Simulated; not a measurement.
# RbHgF2: one run, from forces to fields

The system is RbHgF2, a known structure type filled with other elements, at an estimated volume. Wanted, at the geometry given: whether it is a metal or has a gap, how the charge is shared and how far the cell is from equilibrium.

Computed, not measured: unnamed code, DFT, PBE, no spin polarisation, plane waves, PAW.

## Step 1: The system as given

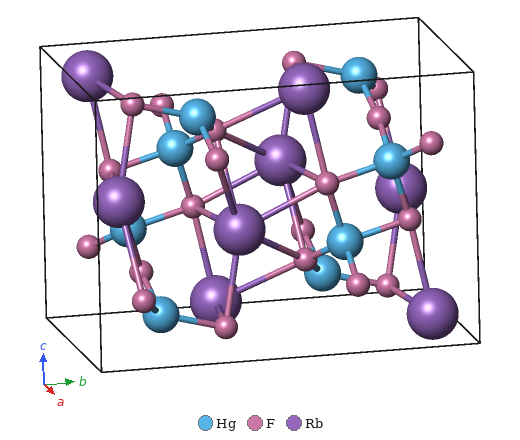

The structure slightly off an axis: mercury blue, fluorine pink, rubidium purple. The cell drawn here is the conventional one, which holds 2 of the cells typed in the input.

The structure is monoclinic, space group C2/c (No. 15). Conventional cell: a = 6.254 Å, b = 11.972 Å, c = 8.432 Å, α = 90.00°, β = 94.91°, γ = 90.00°. Hg (site symmetry 1) has 4 F at 1.77 to 2.12 Å as nearest neighbours. F (site symmetry 2) has 2 Hg at 2.04 Å as nearest neighbours. Rb (site symmetry 1) has 8 F at 3.00 to 3.40 Å and 1 Hg at 3.42 Å as nearest neighbours. Around F (site symmetry 2) lie 2 Hg at 1.77 Å. Around F (site symmetry 1) lie 2 Hg at 2.07 to 2.12 Å and 1 Rb at 3.00 Å.

Coordinates:

```
CELL_PARAMETERS angstrom
6.25435 0.00000 0.00000
3.12718 -5.98616 0.00000
0.72171 0.00000 -8.40117
ATOMIC_POSITIONS crystal
Hg 0.40600 0.61800 0.64900
Hg 0.97600 0.61800 0.85100
Hg 0.59400 0.38200 0.35100
Hg 0.02400 0.38200 0.14900
F 0.68200 0.63600 0.75000
F 0.31800 0.36400 0.25000
Rb 0.67540 0.17900 0.92870
Rb 0.14560 0.17900 0.57130
Rb 0.32460 0.82100 0.07130
Rb 0.85440 0.82100 0.42870
F 0.11600 0.76800 0.75000
F 0.88400 0.23200 0.25000
F 0.58100 0.27600 0.58400
F 0.14300 0.27600 0.91600
F 0.41900 0.72400 0.41600
F 0.85700 0.72400 0.08400
```

It is a restart: the density comes from an earlier run on this cell.

## Step 2: The calculation

File input.yaml:

```yaml
crystal:
  lattice:
    - [6.254352, 0.0, 0.0]
    - [3.127176, -5.986155, 0.0]
    - [0.721707, 0.0, -8.401172]
  atoms:
    - { symbol: Hg, position: [0.406, 0.618, 0.649] }
    - { symbol: Hg, position: [0.976, 0.618, 0.851] }
    - { symbol: Hg, position: [0.594, 0.382, 0.351] }
    - { symbol: Hg, position: [0.024, 0.382, 0.149] }
    - { symbol: F, position: [0.682, 0.636, 0.75] }
    - { symbol: F, position: [0.318, 0.364, 0.25] }
    - { symbol: Rb, position: [0.6754, 0.179, 0.9287] }
    - { symbol: Rb, position: [0.1456, 0.179, 0.5713] }
    - { symbol: Rb, position: [0.3246, 0.821, 0.0713] }
    - { symbol: Rb, position: [0.8544, 0.821, 0.4287] }
    - { symbol: F, position: [0.116, 0.768, 0.75] }
    - { symbol: F, position: [0.884, 0.232, 0.25] }
    - { symbol: F, position: [0.581, 0.276, 0.584] }
    - { symbol: F, position: [0.143, 0.276, 0.916] }
    - { symbol: F, position: [0.419, 0.724, 0.416] }
    - { symbol: F, position: [0.857, 0.724, 0.084] }
  symmetry: { tolerance: 0.0003 }
kpoints:
  mp_grid: { grid: [5, 5, 3], shift: [0, 0, 0] }
magnetization:
  spin_polarized: false
scf:
  occupations: { method: fermi_dirac, width: 0.015 }
  lower_state_search: "off"
  max_iter: 200
hamiltonian:
  pseudopotentials: { kind: paw }
  xc: pbe
basis:
  ecutwfc: 420
  fft_grid_basis: typed
output:
  forces: true
  stress: true
  eigenvalues: true
  populations: true
  elf: true
  write_potential: true
  volumetric_format: npy
  dos:
    e_range: [-12, 8]
    de: 0.05
    projected: { site_lists: { F: [F], Hg: [Hg], Rb: [Rb] } }
checkpoint:
  read: saved_state
```

Standard output:

```text
Warning: checkpoint.read: basis.xc_grid differs: saved 1, current 2 (points along each axis for each point of the dense box; where the key is left out runs that use forces, runs that use the stress, dielectric runs by a finite field, finite-displacement phonons, runs of phonons.displacement_patterns under a GGA or a meta-GGA, phonons by method: dfpt, dielectric runs by the response, runs on support functions, runs on PAW files under a meta-GGA or a hybrid on one, runs at kind: all_electron or under a hybrid on a GGA, runs under a text's formulas of a gradient, and runs on PAW files that evaluate rPW86 or Becke's exchange or LYP's correlation can take a finer level, which can go by the root key accuracy; a number is taken as typed: the saved number, typed, holds this deck to the state's level, where the deck is accepted there); the SCF iterates at this deck's level from the saved density; a trajectory continued from that state goes on on another energy surface; basis.xc_grid: 1, typed and accepted, keeps it on the saved one
Warning: RAYON_NUM_THREADS=1 ignored (pool sized by the plan → 1); use --threads N
Engine: dft, x86_64-unknown-linux-gnu
Pseudopotentials: kind: paw
Pseudopotential: Hg, paw, valence charge 20, recommended cutoff 420 eV (normal), Hg.paw
Pseudopotential: F, paw, valence charge 7, recommended cutoff 420 eV (normal), F.paw
Pseudopotential: Rb, paw, valence charge 9, recommended cutoff 420 eV (normal), Rb.paw
Functional definition: PBE
  parameter kappa = 0.804
  parameter beta = 0.06672455060314922
  exchange = pbe_x(kappa = kappa, mu = beta*pi^2/3)
  correlation = pbe_c(beta = beta)
Crystal: 16 atoms, lattice volume = 314.536 Å³
Basis set: ecut = 420 eV, 6183 PW (Γ), exchange–correlation on 90×96×120 points (8 copies of the dense FFT grid, shifted against one another)
Bands: 104, of which v1, the nominal top of the filled ones, is band 86 counted from 1 (85 counted from 0)
Symmetry: 4 space group operations
Space group: C2/c (ITA 15), of the structure as read, at distance tolerance 2.0e-3 Å
k-points: 24 of 75
Non-local potential: Hg, projectors of the file, l = 0: 3, l = 1: 2, l = 2: 2, l = 3: 1
Non-local potential: F, projectors of the file, l = 0: 2, l = 1: 2, l = 2: 1
Non-local potential: Rb, projectors of the file, l = 0: 3, l = 1: 2, l = 2: 2
PAW form: soft (Blöchl's): semilocal exchange-correlation on the pseudo side does not see the compensation charge
PAW one-centre angular grid: Hg, 590 points (default); XC on 64 Gauss nodes
PAW one-centre angular grid: F, 110 points (default); XC on 64 Gauss nodes
PAW one-centre angular grid: Rb, 110 points (default); XC on 64 Gauss nodes
Initial density: read from a saved state, or passed on in memory by an earlier SCF of this step, an earlier step, the calling program or the single point that the run made first
Initial wavefunctions: pseudopotential atomic-orbital guess
Functional: x = pbe(κ = 0.804, μ = 0.2195149727645171), c = pbe(β = 0.06672455060314922)
iter 1 solved again at ethr=2.91e-6 eV; its pass at ethr=3.10e-3 eV (dr2=5.01e-3 eV) is discarded
SCF iter   1: F=—  HF=-74777.713515 eV  |F-HF|=—  |Δ(HF+E_count)|=         —  Δρ=1.30e-3  dr2=3.97e-3  ethr=2.91e-6  ⟨swp⟩=4.2  Hψ=16680  notcnv=0
preconditioner: auto → Resta (q_TF=auto, 2.467 Å⁻¹)  ε∞=4.7  [insulator: Δε(μ)=0.185 eV  Ē_g=11.749 eV  σ=0.015 eV  W_gap=1.00  n_scr=86 (ndim 8)  ℏωp=22.6 eV  f_vac=0.136  D(μ)=0.03/eV (n_scr^D=0)  ε∞_Penn≈4.7]
SCF iter   2: F=—  HF=-74777.718648 eV  |F-HF|=—  |Δ(HF+E_count)|=   5.13e-3  Δρ=6.33e-4  dr2=7.17e-4  ethr=2.31e-6  ⟨swp⟩=2.0  Hψ=3801  notcnv=0
SCF iter   3: F=—  HF=-74777.720514 eV  |F-HF|=—  |Δ(HF+E_count)|=   1.87e-3  Δρ=2.67e-4  dr2=2.16e-4  ethr=4.17e-7  ⟨swp⟩=2.0  Hψ=4416  notcnv=0
SCF iter   4: F=—  HF=-74777.720768 eV  |F-HF|=—  |Δ(HF+E_count)|=   2.53e-4  Δρ=7.17e-5  dr2=2.45e-5  ethr=1.25e-7  ⟨swp⟩=2.0  Hψ=3639  notcnv=0
SCF iter   5: F=—  HF=-74777.720419 eV  |F-HF|=—  |Δ(HF+E_count)|=   3.49e-4  Δρ=2.74e-5  dr2=1.91e-6  ethr=1.42e-8  ⟨swp⟩=2.0  Hψ=3888  notcnv=0
SCF iter   6: F=—  HF=-74777.720422 eV  |F-HF|=—  |Δ(HF+E_count)|=   2.76e-6  Δρ=2.05e-5  dr2=8.81e-7  ethr=1.11e-9  ⟨swp⟩=2.0  Hψ=4032  notcnv=0
SCF iter   7: F=-74777.720422 eV  HF=-74777.720422 eV  |F-HF|=3.14e-8  |Δ(HF+E_count)|=   1.10e-8  Δρ=5.05e-6  dr2=7.71e-8  ethr=5.81e-11  ⟨swp⟩=7.0  Hψ=17271  notcnv=0
SCF 1 converged in 7 iterations: F = -74777.720422 eV  dr2 = 7.71e-8
SCF converged after 7 iterations
Free energy (F): -74777.720422 eV
Harris-Foulkes:  -74777.720422 eV  (|F-HF|=3.14e-8)
Internal energy: -74777.720344 eV  (E = F + TS)
E sigma→0 (E₀):  -74777.720383 eV
Entropy (-TS):   -0.000078 eV (-0.005 meV/atom)
Fermi energy:    10.059835 eV
--- Per-component energies (eV) ---
  E_band       = -2363.628375
  E_kinetic    = 4905.660543
  E_local      = -24514.170133  (includes V_loc(G=0)·N_el)
  E_nonlocal   = 1588.110400
  E_hartree    = 10273.427047
  E_xc         = -2058.869627
  E_vxc        = -2437.774321  (∫ρ·V_xc dr)
  E_paw        = -51864.180055  (= ΣΔE_a)
  E_vpaw       = -2452.332067  (= ΣTr[D̂ρ^β])
  E_aug_tail   = 0.021497  (compensation charges beyond the density's cutoff)
  E_ewald      = -13107.720015
  E_smearing   = -0.000078  (= −TS)
  E_closure    = -0.000000  (closes the sum)
  Σ components = -74777.720422   (vs F -74777.720422, Δ=0.00e0)
--- Forces (eV/Å), atoms counted from 1 ---
  atom   1  Hg     5.97699351     5.19483456     3.64233111
  atom   2  Hg    -5.97699351     5.19483456    -3.64233111
  atom   3  Hg    -5.97699351    -5.19483456    -3.64233111
  atom   4  Hg     5.97699351    -5.19483456     3.64233111
  atom   5  F      0.00000000    -0.48710619     0.00000000
  atom   6  F      0.00000000     0.48710619     0.00000000
  atom   7  Rb    -0.21351147    -0.17529974     0.06261668
  atom   8  Rb     0.21351147    -0.17529974    -0.06261668
  atom   9  Rb     0.21351147     0.17529974    -0.06261668
  atom  10  Rb    -0.21351147     0.17529974     0.06261668
  atom  11  F      0.00000000   -13.78818024     0.00000000
  atom  12  F      0.00000000    13.78818024     0.00000000
  atom  13  F     -0.47119939     4.63612264    -2.89595960
  atom  14  F      0.47119939     4.63612264     2.89595960
  atom  15  F      0.47119939    -4.63612264     2.89595960
  atom  16  F     -0.47119939    -4.63612264    -2.89595960
  max |Σ_I F_I| component: 9.44e-16 eV/Å
--- Stress (GPa, compression-positive) ---
       41.270852       0.000000      13.036997
        0.000000      30.681155       0.000000
       13.036997       0.000000      32.670621
  P = ⅓ Tr σ = 34.8742 GPa (348.742 kbar)
--- Band table (eV; the first three rows and the last of 24) ---
  k-point 0: bands = ["-105.4226", "-105.4220", "-105.4212", "-105.4206", "-54.1588", "-54.1371", "-54.1282", "-54.1055", "-53.9631", "-53.9584", "-53.9569", "-53.9527", "-53.9453", "-53.9450", "-53.9280", "-53.9270", "-18.9307", "-18.8899", "-18.8620", "-18.8502", "-18.3241", "-18.3139", "-15.5472", "-15.5302", "-15.3851", "-15.3560", "-15.3147", "-15.3062", "-3.2929", "-3.2546", "-3.2183", "-3.1526", "-3.1399", "-3.1064", "-3.0384", "-3.0191", "-2.9850", "-2.9579", "-2.9121", "-2.8909", "-2.7409", "-2.6447", "-1.0686", "-1.0054", "-0.9132", "-0.7663", "0.0572", "0.3415", "0.5365", "0.8032", "1.0426", "1.0847", "1.0863", "1.0974", "1.2106", "1.4155", "1.5292", "1.5501", "1.7334", "1.8953", "2.4013", "2.5389", "2.9261", "2.9778", "3.1599", "3.2764", "3.4062", "3.6681", "3.8053", "4.1606", "4.2779", "4.2801", "4.3483", "4.6064", "4.6227", "4.6638", "5.0260", "5.2367", "5.3429", "5.8427", "5.8522", "6.0167", "6.5696", "6.5941", "7.5929", "9.7522", "10.3632", "11.9384", "12.2872", "12.7808", "12.7997", "12.8543", "13.1817", "13.2188", "13.2399", "13.5038", "13.6812", "13.8612", "13.9606", "14.1557", "14.2611", "14.5178", "14.6580", "14.9550"]
  k-point 1: bands = ["-105.4225", "-105.4222", "-105.4210", "-105.4207", "-54.1554", "-54.1463", "-54.1187", "-54.1091", "-53.9624", "-53.9605", "-53.9549", "-53.9532", "-53.9453", "-53.9451", "-53.9277", "-53.9272", "-18.9215", "-18.9016", "-18.8575", "-18.8522", "-18.3216", "-18.3165", "-15.5440", "-15.5357", "-15.3765", "-15.3621", "-15.3127", "-15.3084", "-3.2897", "-3.2707", "-3.1975", "-3.1563", "-3.1301", "-3.1040", "-3.0593", "-3.0520", "-2.9488", "-2.9351", "-2.9087", "-2.8952", "-2.7135", "-2.6670", "-1.0558", "-1.0274", "-0.9006", "-0.8257", "0.0641", "0.1471", "0.8434", "0.8801", "0.9908", "1.0839", "1.0914", "1.1404", "1.2029", "1.3974", "1.4144", "1.4220", "1.7994", "1.9480", "2.4137", "2.5774", "2.7821", "2.8564", "3.1307", "3.3259", "3.5178", "3.6887", "3.9121", "4.0253", "4.2501", "4.3841", "4.5226", "4.5293", "4.5937", "4.7507", "4.8741", "5.1295", "5.5503", "5.7633", "5.8762", "5.9602", "6.5597", "6.5675", "7.9805", "8.8790", "11.3354", "12.1285", "12.2881", "12.5835", "12.6064", "12.7924", "13.1461", "13.1735", "13.2460", "13.3544", "13.4935", "13.8235", "13.8516", "14.0231", "14.3868", "14.5080", "14.9081", "14.9987"]
  k-point 2: bands = ["-105.4226", "-105.4220", "-105.4212", "-105.4206", "-54.1588", "-54.1370", "-54.1282", "-54.1055", "-53.9631", "-53.9584", "-53.9569", "-53.9527", "-53.9453", "-53.9450", "-53.9280", "-53.9270", "-18.9253", "-18.8867", "-18.8657", "-18.8535", "-18.3271", "-18.3124", "-15.5482", "-15.5301", "-15.3851", "-15.3602", "-15.3102", "-15.3064", "-3.2891", "-3.2704", "-3.2238", "-3.1827", "-3.1287", "-3.0875", "-3.0346", "-3.0081", "-2.9786", "-2.9377", "-2.9083", "-2.8758", "-2.7265", "-2.6852", "-1.0796", "-1.0180", "-0.9123", "-0.7640", "0.0573", "0.3481", "0.5381", "0.8297", "1.0060", "1.0884", "1.0934", "1.0987", "1.2132", "1.4067", "1.5236", "1.5442", "1.7484", "1.8679", "2.4179", "2.5472", "2.9299", "2.9736", "3.1635", "3.2514", "3.3945", "3.6528", "3.8107", "4.1618", "4.2839", "4.3205", "4.3350", "4.6115", "4.6254", "4.6691", "5.0065", "5.2360", "5.3489", "5.8179", "5.8429", "6.0091", "6.5740", "6.5915", "7.8555", "9.6945", "10.4600", "11.6768", "12.0379", "12.2258", "12.8043", "12.9380", "13.1443", "13.2950", "13.4449", "13.4988", "13.6061", "13.9899", "14.1057", "14.3011", "14.3079", "14.6702", "14.7537", "14.9741"]
  k-point 23: bands = ["-105.4225", "-105.4221", "-105.4211", "-105.4207", "-54.1565", "-54.1440", "-54.1210", "-54.1080", "-53.9626", "-53.9600", "-53.9553", "-53.9531", "-53.9456", "-53.9448", "-53.9283", "-53.9267", "-18.8971", "-18.8822", "-18.8763", "-18.8704", "-18.3213", "-18.3172", "-15.5579", "-15.5311", "-15.3854", "-15.3627", "-15.3132", "-15.3059", "-3.2897", "-3.2394", "-3.1926", "-3.1584", "-3.1362", "-3.0811", "-3.0520", "-2.9847", "-2.9777", "-2.8981", "-2.8909", "-2.8521", "-2.7183", "-2.6907", "-1.1250", "-1.0910", "-0.7023", "-0.5146", "-0.1931", "-0.1135", "0.6416", "0.8153", "0.9347", "1.0037", "1.0287", "1.1094", "1.1602", "1.4031", "1.6508", "1.7022", "2.0961", "2.1288", "2.2919", "2.3187", "2.6547", "2.6604", "3.0106", "3.1378", "3.2752", "3.8664", "3.9120", "4.1917", "4.1983", "4.2926", "4.5873", "4.6280", "4.8336", "5.1031", "5.2413", "5.2947", "5.5205", "5.6748", "5.7104", "5.8224", "6.0180", "6.2348", "9.2463", "9.5083", "10.5741", "10.7868", "11.7235", "12.0154", "12.6125", "13.0118", "13.1258", "13.1748", "13.4479", "13.5928", "13.6756", "13.8821", "14.1880", "14.2393", "14.6019", "14.7810", "15.0083", "15.1274"]
--- Löwdin populations: 16 sites ---
  site symbol       q [e]
     0     Hg     18.9200
     1     Hg     18.9200
     2     Hg     18.9200
     3     Hg     18.9200
     4      F      7.7289
     5      F      7.7289
     6     Rb      8.3626
     7     Rb      8.3626
     8     Rb      8.3626
     9     Rb      8.3626
    10      F      7.6716
    11      F      7.6716
    12      F      7.7400
    13      F      7.7400
    14      F      7.7400
    15      F      7.7400
  spilling = 0.006445 (of n_electrons = 172.000000)
```

It took 81 s on 1 thread of an x86-64 CPU, shared host; peak memory 0.92 GiB.

## Step 3: Forces on the atoms, stress on the cell

Sizes of the largest forces and where they point against the nearest neighbour:

| atom | force (eV/Å) | nearest | distance (Å) | direction |
| --- | --- | --- | --- | --- |
| F11 | 13.788 | Hg1 | 1.77 | (others are as near) |
| F12 | 13.788 | Hg3 | 1.77 | (others are as near) |
| Hg1 | 8.716 | F11 | 1.77 | away from it |
| Hg2 | 8.716 | F11 | 1.77 | away from it |
| Hg3 | 8.716 | F12 | 1.77 | away from it |
| Hg4 | 8.716 | F12 | 1.77 | away from it |
| F14 | 5.487 | Hg4 | 2.07 | away from it |
| F13 | 5.487 | Hg3 | 2.07 | away from it |

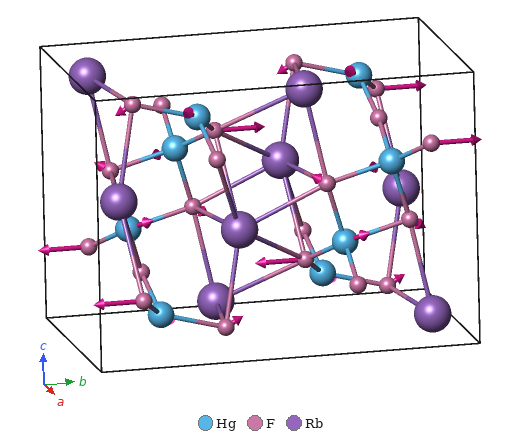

Forces as arrows; the longest is 13.79 eV/Å.

Diagonalising the stress gives 23.24, 30.68, 50.70 GPa, so P = 34.87 GPa (positive in compression).

## Step 4: States by energy

Counts of states in windows (eV from the Fermi level; tetrahedra), total and projected:

| from | to | total | F p | Hg s | Hg d | Rb s |
| --- | --- | --- | --- | --- | --- | --- |
| -4.5 | -4.0 | 6.93 | 3.50 | 0.07 | 3.14 | 0.03 |
| -4.0 | -3.5 | 3.38 | 1.57 | 0.08 | 1.61 | 0.02 |
| -3.5 | -3.0 | 0.36 | 0.17 | 0.00 | 0.18 | 0.00 |
| -3.0 | -2.5 | 0.00 | 0.00 | 0.00 | 0.00 | 0.00 |
| -2.5 | -2.0 | 0.12 | 0.02 | 0.03 | 0.01 | 0.05 |
| -2.0 | -1.5 | 0.62 | 0.10 | 0.18 | 0.04 | 0.21 |
| -1.5 | -1.0 | 1.07 | 0.20 | 0.42 | 0.06 | 0.25 |
| -1.0 | -0.5 | 1.34 | 0.24 | 0.66 | 0.06 | 0.20 |
| -0.5 | 0.0 | 0.85 | 0.15 | 0.45 | 0.04 | 0.10 |
| 0.0 | 0.5 | 0.61 | 0.09 | 0.27 | 0.02 | 0.13 |
| 0.5 | 1.0 | 1.66 | 0.24 | 0.67 | 0.04 | 0.41 |
| 1.0 | 1.5 | 1.25 | 0.14 | 0.37 | 0.02 | 0.45 |
| 1.5 | 2.0 | 2.41 | 0.16 | 0.39 | 0.03 | 0.98 |
| 2.0 | 2.5 | 2.56 | 0.13 | 0.36 | 0.03 | 0.90 |

On the mesh the valence top lies at -0.09 eV and the conduction bottom at 0.09 eV on this scale.

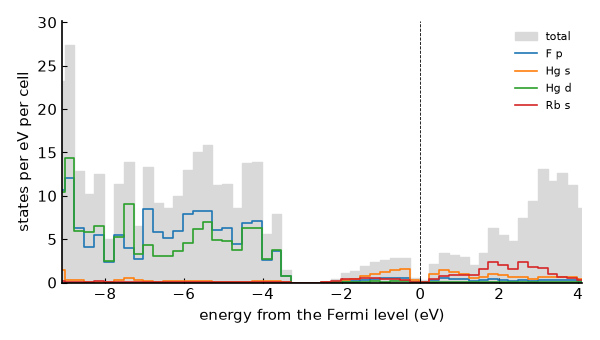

Total and projected density of states, in bins of 0.25 eV.

## Step 5: Charges

By element, from the tables in the log (a charge is positive for electrons lost):

| element | atoms | Löwdin charge (e) |
| --- | --- | --- |
| Hg | 4 | +1.08 |
| F | 8 | -0.74 to -0.67 |
| Rb | 4 | +0.64 |

The Löwdin projection spills 0.6 % of the electrons and depends on the orbitals chosen; where it disagrees with Bader's partition, neither is an observable.

## Step 6: Real-space fields

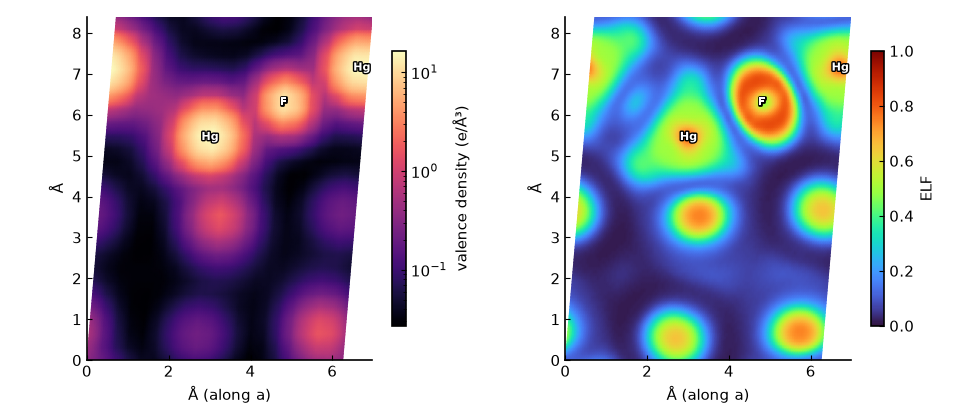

Valence density (left, log scale) and ELF (right) in the plane spanned by a and c at height 0.618 along b (axes of the input's cell); atoms within 0.2 Å are lettered. Near the nuclei they are pseudo-fields.

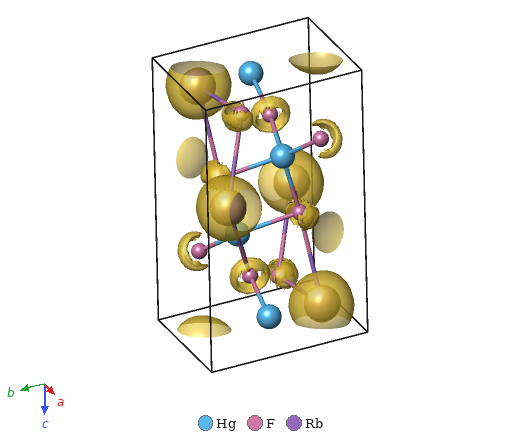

Surface of ELF = 0.81 in one cell.

At the density minimum on each short contact:

| contact | length (Å) | minimum at (fraction) | density (e/Å³) | ELF |
| --- | --- | --- | --- | --- |
| Hg1–F11 | 1.773 | deep in a PAW sphere | – | – |
| Rb7–F13 | 3.002 | 0.53 | 0.075 | 0.03 |
| Rb7–Hg2 | 3.422 | 0.47 | 0.080 | 0.05 |

## Step 7: What came out

| quantity | value |
| --- | --- |
| largest force | 13.788 eV/Å on F |
| pressure | 34.9 GPa |
| formation energy (elements from separate runs) | -0.61 eV/atom |
| gap (mesh) | 0.17 eV, direct |

**Reading.** The levels show a gap of 0.17 eV, direct at the points sampled; within 0.7 eV of the edges the states project mainly on Hg s (52 %), F p (17 %) and Rb s (13 %) below and Hg s (43 %), Rb s (22 %) and F p (15 %) above. Forces reach 13.8 eV/Å, so the geometry is far from rest and the levels are not those of the relaxed cell. At the density minimum between Rb and F (3.00 Å) the ELF is 0.03 and the density 0.07 e/Å³, a closed-shell (ionic or weak) contact. With forces up to 13.79 eV/Å (on F), a relaxation would move the atoms. The geometry is far from any minimum; its shortest contact is 1.77 Å. At 34.9 GPa the cell is compressed and would expand, and unequal principal stresses would change its shape.

Caveats: atoms or cell far from equilibrium.
